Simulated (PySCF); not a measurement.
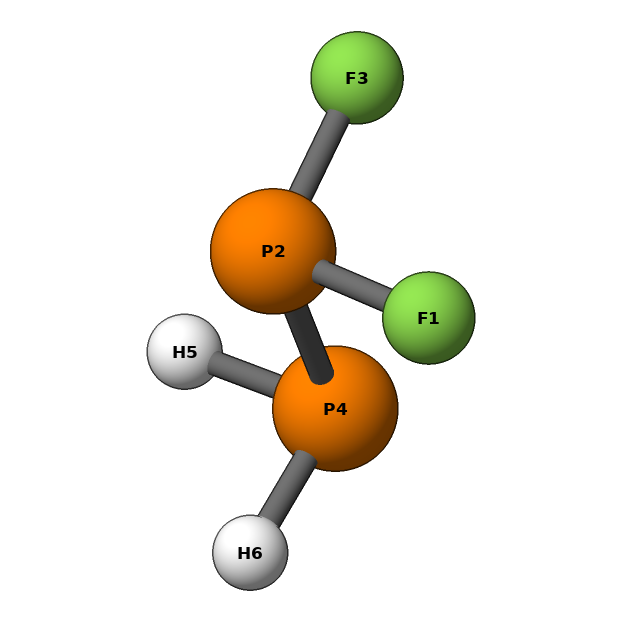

The questions are on Mulliken charges. The geometry was computed by an optimisation with PBE0-D3(BJ)/def2-SVP. No frequency run is at hand to confirm it as a minimum. Level of theory: PBE0/IGLO-III, gas phase (PySCF 2.14.0).

Give the Mulliken charges atom by atom.

```tsv
atom	value (e)
F1	−0.40
P2	0.76
F3	−0.40
P4	0.13
H5	−0.04
H6	−0.04
```

Mulliken values depend strongly on the basis set and can even reverse the polarity of a bond.

Cost: the PBE0/IGLO-III NMR shielding run behind this (6 atoms in its input) took 8.7 s on one thread of Arm Neoverse V1, with a peak memory of 0.81 GiB. The host was shared, so the time is rough.
